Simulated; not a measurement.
## Run report: NiPt$_{4}$, single-point calculation

- system: NiPt$_{4}$ (P6₃/mmc, 10 atoms in the cell)
- method: DFT, revPBE, plane waves, PAW, spin-polarised

The structure was made by a generator, so it may or may not be a known phase.

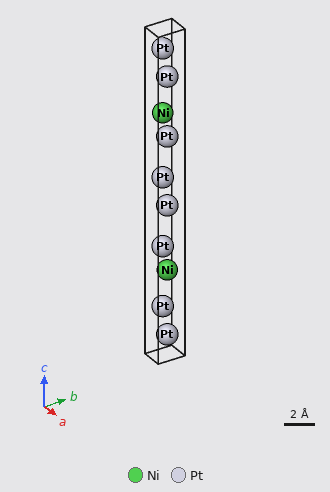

*The structure (spheres-only view of the cell of the calculation, seen slightly off an axis).*

### Summary

```tsv
quantity	value
outcome	converged
space group (tolerance 0.01 Å)	P6₃/mmc (194)
electrons treated	180
free energy	−111948.9613 eV
Fermi energy	21.304 eV
gap on the k-point mesh	none (metallic)
net moment of the cell	3.41 μB
integrated absolute moment	3.66 μB
pressure	3.07 GPa
largest force (length of the vector)	0.024 eV/Å
hardware	4 threads of Intel Xeon (Granite Rapids), 192 GiB of memory available, shared host
wall time	42 s (CPU time 2.6 min)
peak memory	1.9 GiB
```

### Notes

Settings chosen away from the usual ones: hamiltonian.xc set to revpbe (from pbe). Spin–orbit coupling is left out, which matters for Pt.

### The input
```yaml
crystal:
  lattice:
    - [2.7469604922, 0.0, 0.0]
    - [-1.3734802461, 2.3789375694, 0.0]
    - [0.0, 0.0, 22.8772830185]
  atoms:
    - { symbol: Ni, position: [0.3333333333, 0.6666666667, 0.25], spin: 1.01 }
    - { symbol: Ni, position: [0.6666666667, 0.3333333333, 0.75], spin: 1.01 }
    - { symbol: Pt, position: [0.3333333333, 0.6666666667, 0.8416522403], spin: 0.27 }
    - { symbol: Pt, position: [0.3333333333, 0.6666666667, 0.6583477597], spin: 0.27 }
    - { symbol: Pt, position: [0.6666666667, 0.3333333333, 0.1583477597], spin: 0.27 }
    - { symbol: Pt, position: [0.6666666667, 0.3333333333, 0.3416522403], spin: 0.27 }
    - { symbol: Pt, position: [0.3333333333, 0.6666666667, 0.0526091109], spin: 0.15 }
    - { symbol: Pt, position: [0.3333333333, 0.6666666667, 0.4473908891], spin: 0.15 }
    - { symbol: Pt, position: [0.6666666667, 0.3333333333, 0.9473908891], spin: 0.15 }
    - { symbol: Pt, position: [0.6666666667, 0.3333333333, 0.5526091109], spin: 0.15 }
basis:
  ecutwfc: 420
kpoints:
  mp_grid: { grid: [18, 18, 2] }
hamiltonian:
  xc: revpbe
scf:
  occupations: { method: gaussian, width: 0.1 }
output:
  forces: true
  eigenvalues: true
  stress: true
magnetization:
  spin_polarized: true
```

Run as:
```bash
dft run input.yaml --threads 4 --pin off --max-ram 8192MiB --backend cpu --events-out ev --progress --plain --runs-dir out
```

### What the program printed
```
Engine: dft, x86_64-unknown-linux-gnu
Pseudopotentials: kind: paw
Pseudopotential: Ni, paw, valence charge 18, recommended cutoff 420 eV (normal), Ni.paw
Pseudopotential: Pt, paw, valence charge 18, recommended cutoff 420 eV (normal), Pt.paw
Functional definition: revPBE
  parameter kappa = 1.245
  parameter beta = 0.06672455060314922
  exchange = pbe_x(kappa = kappa, mu = beta*pi^2/3)
  correlation = pbe_c(beta = beta)
Crystal: 10 atoms, lattice volume = 149.500 Å³
Basis set: ecut = 420 eV, 2939 PW (Γ), exchange–correlation on 40×40×320 points (8 copies of the dense FFT grid, shifted against one another)
Bands: 111, of which v1, the nominal top of the filled ones, is band 90 counted from 1 (89 counted from 0)
Symmetry: 24 space group operations
Space group: P63/mmc (ITA 194), of the structure as read, at distance tolerance 5.3e-5 Å
Magnetic group: BNS 194.263 (UNI 1493), of the structure as read, at distance tolerance 5.3e-5 Å
k-points: 74 of 648
Non-local potential: Ni, projectors of the file, l = 0: 3, l = 1: 2, l = 2: 3, l = 3: 1
Non-local potential: Pt, projectors of the file, l = 0: 3, l = 1: 2, l = 2: 2, l = 3: 1
PAW form: soft (Blöchl's): semilocal exchange-correlation on the pseudo side does not see the compensation charge
PAW frozen core: Ni, regenerated for the run's functional, and the local potential with it (the file was generated under x = pbe(κ = 0.804, μ = 0.2195149727645171), c = pbe(β = 0.06672455060314922))
PAW frozen core: Pt, regenerated for the run's functional, and the local potential with it (the file was generated under x = pbe(κ = 0.804, μ = 0.2195149727645171), c = pbe(β = 0.06672455060314922))
PAW one-centre angular grid: Ni, 590 points (default); XC on 64 Gauss nodes
PAW one-centre angular grid: Pt, 590 points (default); XC on 64 Gauss nodes
Initial density: superposition of atomic densities (chi_scale 0.1, normalization cell)
Starting moments: Σ|m| = 3.7 μB on 10 of 10 sites
Initial wavefunctions: pseudopotential atomic-orbital guess
Functional: x = revpbe(κ = 1.245, μ = 0.2195149727645171), c = pbe(β = 0.06672455060314922)
SCF iter   1: F=—  HF=-111946.798249 eV  |F-HF|=—  |Δ(HF+E_count)|=         —  Δρ=4.58e-2 (↑4.08e-2 ↓4.58e-2)  dr2=2.10e1  dr2_m=7.68e-2  M=2.800 μB ∫|m|=2.863 μB  β_m=0.30  ethr=3.10e-3  ⟨swp⟩=5.1  Hψ=50456  notcnv=0  defer=631
Mixer restart at iter 1: flushing history
preconditioner: auto → Kerker (q_TF=auto, 2.814 Å⁻¹)  [metal: Δε(μ)=0.002 eV  Ē_g=9.094 eV  σ=0.100 eV  W_gap=0.01  n_scr=62 (ndim 8)  ℏωp=30.4 eV  f_vac=0.000  D(μ)=20.01/eV (n_scr^D=298)]
spin=Collinear: Kerker preconditioning applied to the charge; magnetization (m = ρ↑ − ρ↓) channel mixes plain (no charge-response kernel on spin).
SCF iter   2: F=—  HF=-111948.169407 eV  |F-HF|=—  |Δ(HF+E_count)|=    1.37e0  Δρ=3.38e-2 (↑2.85e-2 ↓3.38e-2)  dr2=1.40e1  dr2_m=7.01e-2  M=2.735 μB ∫|m|=2.820 μB  β_m=0.65  ethr=3.10e-3  ⟨swp⟩=2.0  Hψ=19979  notcnv=0  defer=1696
SCF iter   3: F=—  HF=-111949.321101 eV  |F-HF|=—  |Δ(HF+E_count)|=    1.15e0  Δρ=3.50e-2 (↑9.34e-3 ↓3.50e-2)  dr2=8.15e0  dr2_m=2.60e-1  M=2.031 μB ∫|m|=2.194 μB  β_m=0.67  ethr=3.10e-3  ⟨swp⟩=2.1  Hψ=25892  notcnv=0  defer=1709
SCF iter   4: F=—  HF=-111948.594068 eV  |F-HF|=—  |Δ(HF+E_count)|=   7.27e-1  Δρ=2.24e-2 (↑9.27e-3 ↓2.24e-2)  dr2=8.74e-1  dr2_m=1.26e-1  M=2.815 μB ∫|m|=2.989 μB  β_m=0.64  ethr=3.10e-3  ⟨swp⟩=2.0  Hψ=21738  notcnv=0  defer=1733
SCF iter   5: F=—  HF=-111948.811606 eV  |F-HF|=—  |Δ(HF+E_count)|=   2.18e-1  Δρ=1.76e-2 (↑5.44e-3 ↓1.76e-2)  dr2=2.03e-1  dr2_m=1.53e-1  M=3.103 μB ∫|m|=3.286 μB  β_m=0.82  ethr=4.85e-4  ⟨swp⟩=2.0  Hψ=28407  notcnv=0  defer=1733
SCF iter   6: F=—  HF=-111948.964552 eV  |F-HF|=—  |Δ(HF+E_count)|=   1.53e-1  Δρ=5.77e-3 (↑1.84e-3 ↓5.77e-3)  dr2=5.35e-2  dr2_m=8.79e-3  M=3.409 μB ∫|m|=3.633 μB  β_m=0.88  ethr=1.13e-4  ⟨swp⟩=2.0  Hψ=26469  notcnv=0  defer=1725
SCF iter   7: F=—  HF=-111948.961069 eV  |F-HF|=—  |Δ(HF+E_count)|=   3.48e-3  Δρ=1.49e-3 (↑3.23e-4 ↓1.49e-3)  dr2=9.36e-3  dr2_m=5.35e-4  M=3.371 μB ∫|m|=3.606 μB  β_m=0.94  ethr=2.97e-5  ⟨swp⟩=2.1  Hψ=30360  notcnv=0  defer=1719
SCF iter   8: F=—  HF=-111948.961278 eV  |F-HF|=—  |Δ(HF+E_count)|=   2.09e-4  Δρ=6.20e-4 (↑1.25e-4 ↓6.20e-4)  dr2=1.19e-3  dr2_m=9.41e-5  M=3.396 μB ∫|m|=3.634 μB  β_m=0.97  ethr=5.20e-6  ⟨swp⟩=1.0  Hψ=16530  notcnv=0  defer=1719
SCF iter   9: F=—  HF=-111948.961260 eV  |F-HF|=—  |Δ(HF+E_count)|=   1.85e-5  Δρ=6.38e-5 (↑2.85e-5 ↓6.38e-5)  dr2=4.98e-6  dr2_m=2.22e-6  M=3.411 μB ∫|m|=3.651 μB  β_m=0.98  ethr=6.62e-7  ⟨swp⟩=1.4  Hψ=16586  notcnv=0  defer=1719
SCF iter  10: F=—  HF=-111948.961261 eV  |F-HF|=—  |Δ(HF+E_count)|=   1.49e-6  Δρ=2.14e-5 (↑1.11e-5 ↓2.14e-5)  dr2=1.85e-7  dr2_m=2.52e-7  M=3.413 μB ∫|m|=3.653 μB  β_m=0.99  ethr=2.77e-9  ⟨swp⟩=2.0  Hψ=24147  notcnv=0  defer=1719
SCF iter  11: F=—  HF=-111948.961262 eV  |F-HF|=—  |Δ(HF+E_count)|=   2.67e-7  Δρ=1.72e-5 (↑4.40e-6 ↓1.72e-5)  dr2=7.83e-7  dr2_m=6.29e-8  M=3.414 μB ∫|m|=3.655 μB  β_m=0.99  ethr=1.03e-10  ⟨swp⟩=2.0  Hψ=30011  notcnv=0  defer=1719
SCF iter  12: F=—  HF=-111948.961262 eV  |F-HF|=—  |Δ(HF+E_count)|=   7.36e-9  Δρ=2.87e-6 (↑1.14e-6 ↓2.87e-6)  dr2=1.45e-8  dr2_m=1.70e-9  M=3.414 μB ∫|m|=3.654 μB  β_m=1.00  ethr=1.03e-10  ⟨swp⟩=2.0  Hψ=29529  notcnv=0  defer=1719
SCF iter  13: F=—  HF=-111948.961262 eV  |F-HF|=—  |Δ(HF+E_count)|=   2.20e-9  Δρ=7.26e-6 (↑1.14e-6 ↓7.26e-6)  dr2=1.38e-7  dr2_m=1.74e-8  M=3.414 μB ∫|m|=3.654 μB  β_m=1.00  ethr=8.03e-12  ⟨swp⟩=2.0  Hψ=28000  notcnv=0  defer=1719
SCF iter  14: F=—  HF=-111948.961262 eV  |F-HF|=—  |Δ(HF+E_count)|=  8.59e-10  Δρ=8.40e-6 (↑1.44e-6 ↓8.40e-6)  dr2=2.24e-7  dr2_m=1.92e-8  M=3.414 μB ∫|m|=3.654 μB  β_m=0.97  ethr=8.03e-12  ⟨swp⟩=1.0  Hψ=16428  notcnv=0  defer=1719  recentre
SCF iter  15: F=-111948.961262 eV  HF=-111948.961262 eV  |F-HF|=8.76e-9  |Δ(HF+E_count)|=   3.14e-9  Δρ=1.73e-6 (↑3.14e-7 ↓1.73e-6)  dr2=9.03e-9  dr2_m=8.03e-10  M=3.414 μB ∫|m|=3.654 μB  ethr=8.03e-12  ⟨swp⟩=8.4  Hψ=60360  notcnv=0
SCF 1 converged in 15 iterations: F = -111948.961262 eV  dr2 = 9.03e-9
  greatest PAW one-centre occupation: 1.001 electrons in one spin orbital (limit 2), on the Ni atom at site 1 (counted from 0), in its partial waves of l = 1
```

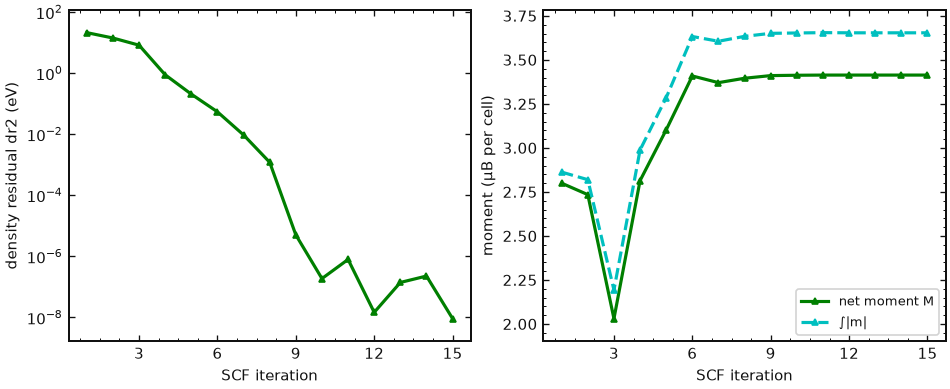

*Convergence of the self-consistent field: density residual dr2 and magnetic moment against the SCF iteration.*

The residual falls unevenly and jumps up by a factor of two or more 2 times on the way down. The net moment goes from 2.8 to 3.4 μB per cell, with excursions between 2.0 and 3.4 on the way.

```
SCF converged after 15 iterations
Magnetization: 3.4139 μB (91.7070 up, 88.2930 down)
Absolute magnetization: 3.6555 μB (∫|ρ↑−ρ↓|, with the PAW one-centre terms)
Spin contamination: 0.1207 ħ² per cell (⟨S²⟩ above its minimum at these occupations)
Per-site moments (μB) at R_I (Å): [(0.9340251585736742, 1.0844626041395473), (0.9340251585736753, 1.0844626041395466), (0.25780407073737266, 1.0844626041395466), (0.25780407073737294, 1.0844626041395473), (0.25780407073737294, 1.0844626041395473), (0.2578040707373727, 1.0844626041395475), (0.14869993104788132, 1.1331212030235915), (0.14869993104788143, 1.1331212030235915), (0.14869993104788143, 1.1331212030235915), (0.14869993104788154, 1.1331212030235915)]
Free energy (F): -111948.961262 eV
Harris-Foulkes:  -111948.961262 eV  (|F-HF|=8.76e-9)
Internal energy: -111948.857125 eV  (E = F + TS)
E sigma→0 (E₀):  -111948.909193 eV
Entropy (-TS):   -0.104136 eV (-10.414 meV/atom)
Fermi energy:    21.304268 eV
--- Per-component energies (eV) ---
  E_band       = -1755.175883
  E_kinetic    = 5659.053931
  E_local      = -20096.054739  (includes V_loc(G=0)·N_el)
  E_nonlocal   = 2872.327909
  E_hartree    = 7904.040903
  E_xc         = -2262.691099
  E_vxc        = -2637.258676  (∫ρ·V_xc dr)
  E_paw        = -78981.005179  (= ΣΔE_a)
  E_vpaw       = -3361.336115  (= ΣTr[D̂ρ^β])
  E_aug_tail   = 0.002614  (compensation charges beyond the density's cutoff)
  E_ewald      = -27044.252399
  E_core_change = -0.279066  (= ΣΔE_core)
  E_smearing   = -0.104136  (= −TS)
  E_closure    = -0.000000  (closes the sum)
  Σ components = -111948.961262   (vs F -111948.961262, Δ=0.00e0)
--- Forces (eV/Å), atoms counted from 1 ---
  atom   1  Ni    -0.00000000     0.00000000     0.00000000
  atom   2  Ni     0.00000000    -0.00000000     0.00000000
  atom   3  Pt    -0.00000000     0.00000000     0.02353646
  atom   4  Pt    -0.00000000     0.00000000    -0.02353646
  atom   5  Pt     0.00000000    -0.00000000    -0.02353646
  atom   6  Pt    -0.00000000    -0.00000000     0.02353646
  atom   7  Pt     0.00000000     0.00000000    -0.00037998
  atom   8  Pt     0.00000000     0.00000000     0.00037998
  atom   9  Pt     0.00000000    -0.00000000     0.00037998
  atom  10  Pt     0.00000000    -0.00000000    -0.00037998
  max |Σ_I F_I| component: 7.40e-17 eV/Å
--- Stress (GPa, compression-positive) ---
        3.125898       0.000000       0.000000
        0.000000       3.125898       0.000000
        0.000000       0.000000       2.963554
  P = ⅓ Tr σ = 3.0718 GPa (30.718 kbar)
--- Band table (eV; the first three rows and the last of 148) ---
  k-point 0 ↑: bands = ["-82.4666", "-82.4666", "-77.1983", "-77.1983", "-77.1982", "-77.1982", "-76.9959", "-76.9959", "-76.9867", "-76.9867", "-42.9725", "-42.9725", "-42.6838", "-42.6838", "-42.6838", "-42.6838", "-31.4211", "-31.4192", "-31.4090", "-31.4069", "-31.2884", "-31.2884", "-31.2884", "-31.2884", "-31.2883", "-31.2883", "-31.2883", "-31.2883", "-31.1874", "-31.1871", "-31.1112", "-31.1112", "-31.1112", "-31.1112", "-31.0923", "-31.0923", "-31.0923", "-31.0923", "-31.0378", "-31.0377", "11.6438", "11.8818", "12.1014", "12.6825", "13.1032", "13.5822", "13.9670", "14.0566", "15.2638", "15.2923", "17.0915", "17.1409", "17.1798", "17.5340", "17.6182", "17.6182", "17.6421", "17.6421", "17.7278", "17.7278", "17.7594", "17.7594", "17.8183", "17.8500", "17.8500", "17.8546", "17.8546", "18.0565", "18.0565", "18.0609", "18.0609", "18.7072", "18.9286", "18.9792", "18.9792", "18.9992", "18.9992", "19.2170", "19.2170", "19.3210", "19.3210", "19.4201", "19.7295", "19.7890", "19.7890", "19.9935", "19.9935", "20.2366", "20.2366", "20.4071", "20.4071", "20.6497", "20.6497", "20.6682", "20.6682", "20.9204", "20.9204", "20.9311", "20.9445", "20.9445", "26.4381", "28.1006", "28.8780", "32.0124", "32.2080", "34.6803", "35.3269", "35.9077", "36.3505", "36.6879", "36.9475"]
  k-point 1 ↑: bands = ["-82.4666", "-82.4666", "-77.1983", "-77.1983", "-77.1982", "-77.1982", "-76.9959", "-76.9959", "-76.9867", "-76.9867", "-42.9725", "-42.9725", "-42.6838", "-42.6838", "-42.6838", "-42.6838", "-31.4202", "-31.4202", "-31.4078", "-31.4078", "-31.2884", "-31.2884", "-31.2884", "-31.2884", "-31.2883", "-31.2883", "-31.2883", "-31.2883", "-31.1872", "-31.1872", "-31.1112", "-31.1112", "-31.1112", "-31.1112", "-31.0923", "-31.0923", "-31.0923", "-31.0923", "-31.0377", "-31.0377", "11.7238", "11.7238", "12.3833", "12.3833", "13.3797", "13.3797", "14.0224", "14.0224", "15.2776", "15.2776", "17.1277", "17.1277", "17.2626", "17.2626", "17.6285", "17.6285", "17.6285", "17.6285", "17.7454", "17.7454", "17.7454", "17.7454", "17.8520", "17.8520", "17.8520", "17.8520", "18.0589", "18.0589", "18.0589", "18.0589", "18.3635", "18.3635", "18.9838", "18.9838", "18.9877", "18.9877", "18.9877", "18.9877", "19.2663", "19.2663", "19.2663", "19.2663", "19.8807", "19.8807", "19.8807", "19.8807", "20.3346", "20.3346", "20.3346", "20.3346", "20.4945", "20.4945", "20.6606", "20.6606", "20.6606", "20.6606", "20.9329", "20.9329", "20.9329", "20.9329", "27.0242", "27.0242", "30.2934", "30.2934", "33.7583", "33.7583", "35.6791", "35.6791", "36.5470", "36.5470", "36.9411"]
  k-point 2 ↑: bands = ["-82.4665", "-82.4665", "-77.1975", "-77.1975", "-77.1975", "-77.1975", "-76.9951", "-76.9951", "-76.9860", "-76.9860", "-42.9723", "-42.9723", "-42.6854", "-42.6854", "-42.6842", "-42.6842", "-31.4188", "-31.4170", "-31.4072", "-31.4052", "-31.3009", "-31.3009", "-31.3007", "-31.3007", "-31.2914", "-31.2914", "-31.2914", "-31.2913", "-31.1861", "-31.1859", "-31.1236", "-31.1236", "-31.1145", "-31.1145", "-31.1036", "-31.1036", "-31.0950", "-31.0950", "-31.0372", "-31.0371", "11.7566", "11.9954", "12.2106", "12.7965", "13.2106", "13.6986", "14.0767", "14.1674", "15.3271", "15.3569", "17.0848", "17.1591", "17.1794", "17.4370", "17.5374", "17.5605", "17.6510", "17.6793", "17.6947", "17.6959", "17.7209", "17.7839", "17.8104", "17.8455", "17.9172", "17.9293", "17.9356", "17.9824", "18.0276", "18.1368", "18.1420", "18.6332", "18.8129", "18.8733", "18.9949", "19.0221", "19.0609", "19.1202", "19.1776", "19.2577", "19.2952", "19.2988", "19.4344", "19.7532", "19.7534", "19.9309", "19.9706", "20.0136", "20.2139", "20.2427", "20.4039", "20.5651", "20.6411", "20.6758", "20.7369", "20.9352", "20.9547", "21.0625", "21.3081", "21.9408", "26.4344", "28.1489", "28.9214", "32.0751", "32.2813", "34.8103", "35.4622", "36.0728", "36.5116", "36.8382", "37.0986"]
  k-point 73 ↓: bands = ["-81.3249", "-81.3249", "-77.0176", "-77.0176", "-77.0176", "-77.0176", "-76.8765", "-76.8765", "-76.8765", "-76.8765", "-41.7815", "-41.7815", "-41.6472", "-41.6472", "-41.6466", "-41.6466", "-31.3996", "-31.3996", "-31.3989", "-31.3989", "-31.3979", "-31.3979", "-31.3968", "-31.3968", "-31.2983", "-31.2983", "-31.2972", "-31.2972", "-31.2971", "-31.2971", "-31.2593", "-31.2593", "-31.1098", "-31.1098", "-31.1096", "-31.1096", "-30.9504", "-30.9504", "-30.9504", "-30.9504", "16.1301", "16.1301", "16.3806", "16.3806", "16.4020", "16.4020", "16.5495", "16.5495", "16.6987", "16.6987", "16.7106", "16.7106", "16.8255", "16.8255", "16.9987", "16.9987", "17.2378", "17.2378", "17.2773", "17.2773", "17.4592", "17.4592", "17.6312", "17.6312", "17.6396", "17.6396", "18.6549", "18.6549", "18.7076", "18.7076", "18.9078", "18.9078", "18.9768", "18.9768", "19.7544", "19.7544", "20.3953", "20.3953", "20.8218", "20.8218", "20.8631", "20.8631", "21.1064", "21.1064", "21.1160", "21.1160", "21.2325", "21.2325", "21.2372", "21.2372", "25.1267", "25.1267", "25.9958", "25.9958", "26.3184", "26.3184", "26.4001", "26.4001", "26.7055", "26.7055", "27.6555", "27.6555", "28.1824", "28.1824", "28.1976", "28.1976", "29.7770", "29.7770", "29.8197", "29.8197", "30.2861"]
```

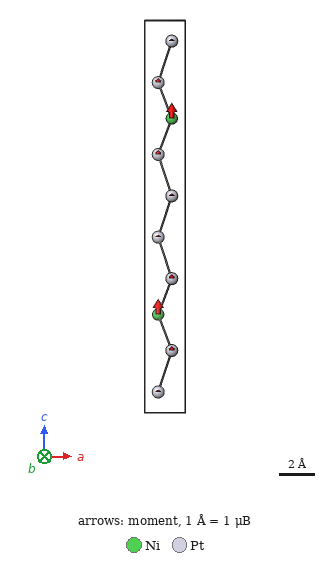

*Magnetic moments of the sites as red arrows (ball-and-stick view of the cell of the calculation, along the b axis); small moments hardly show. The run is collinear, so the axis drawn is arbitrary.*

Site moments: Ni1, Ni2 (0.93 μB); Pt3, Pt4, Pt5, Pt6 (0.26 μB); Pt7, Pt8, Pt9, Pt10 (0.15 μB). They are counted near the atoms and needn't add up to the moment of the cell. Atoms are counted from 1 in the order of the input.

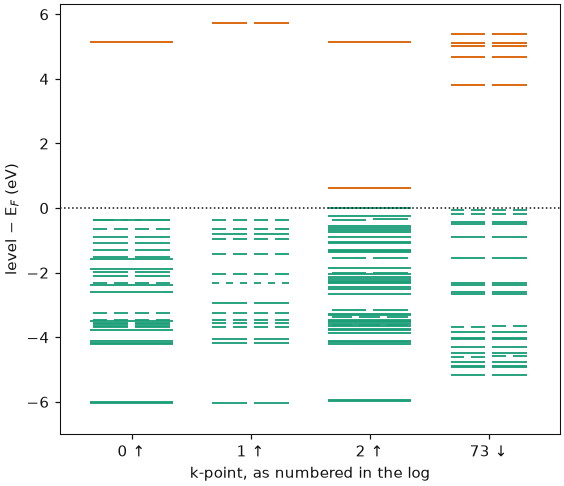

*Kohn–Sham levels near the Fermi level (dotted) at the few k-points that the log prints; levels within 0.02 eV of each other stand side by side.*

The system is metallic on the full mesh.
